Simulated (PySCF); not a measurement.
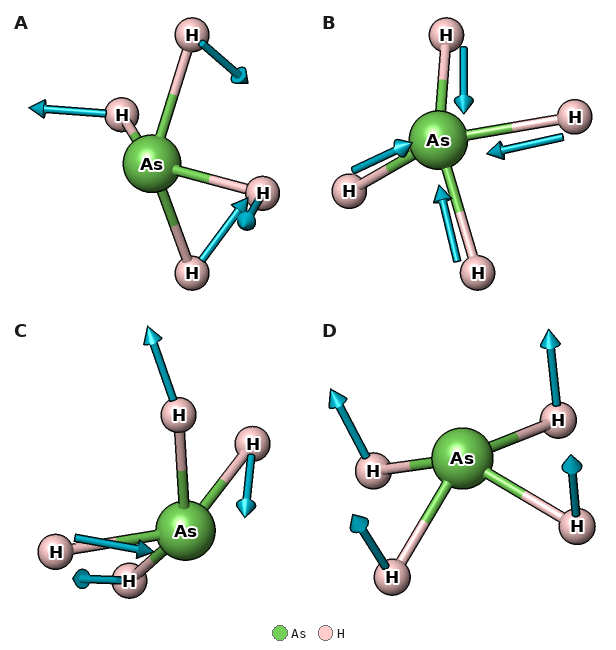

4 normal modes of one molecule or complex, as arrows. The species has charge −1 and is a spin singlet. Harmonic vibrations computed with RKS-based PBE0, As def2-TZVPD, H def2-TZVPD; non-relativistic; density fitting (PySCF 2.14.0) at a stationary point of the same level. It is a saddle point of order 1.

> Match the panels to the wavenumbers 563i cm⁻¹, 848 cm⁻¹, 1398 cm⁻¹, 1814 cm⁻¹.

A: 563i cm⁻¹
B: 1814 cm⁻¹, in-phase stretching of 4 As–H bonds
C: 1398 cm⁻¹, out-of-phase stretching of 4 As–H bonds
D: 848 cm⁻¹, H–As–H bending

This isn't the lowest structure that the search found: a singlet minimum of C2v symmetry lies 32 kJ/mol lower at the level of the geometry.

One of the runs behind this, made with PySCF (5 atoms in its input), took 19 s of wall time on 2 threads of Arm Neoverse V1. The host was shared, so the time is rough.
